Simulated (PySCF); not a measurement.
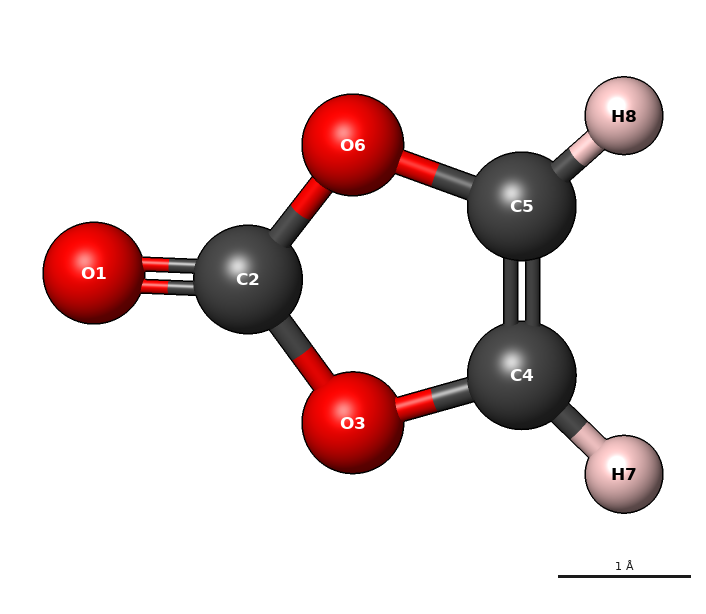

Orthographic view with a scale bar. The geometry was computed by an optimisation with PBE0-D3(BJ)/def2-SVP. No frequency run is at hand to confirm it as a minimum.

Give an XYZ file in the frame of the picture: x to the right, y up, z towards the viewer, origin at the mean of the atomic positions.

```xyz
8
C3H2O3
O   -2.46   0.10  -0.35
C   -1.29   0.05  -0.19
O   -0.49  -1.03  -0.37
C    0.79  -0.67  -0.07
C    0.79   0.61   0.30
O   -0.49   1.07   0.23
H    1.57  -1.43  -0.16
H    1.57   1.30   0.62
```

The PBE0-D3(BJ)/def2-SVP geometry optimisation behind this (8 atoms in its input) took 8.5 s (wall time) on one thread (processor not recorded).
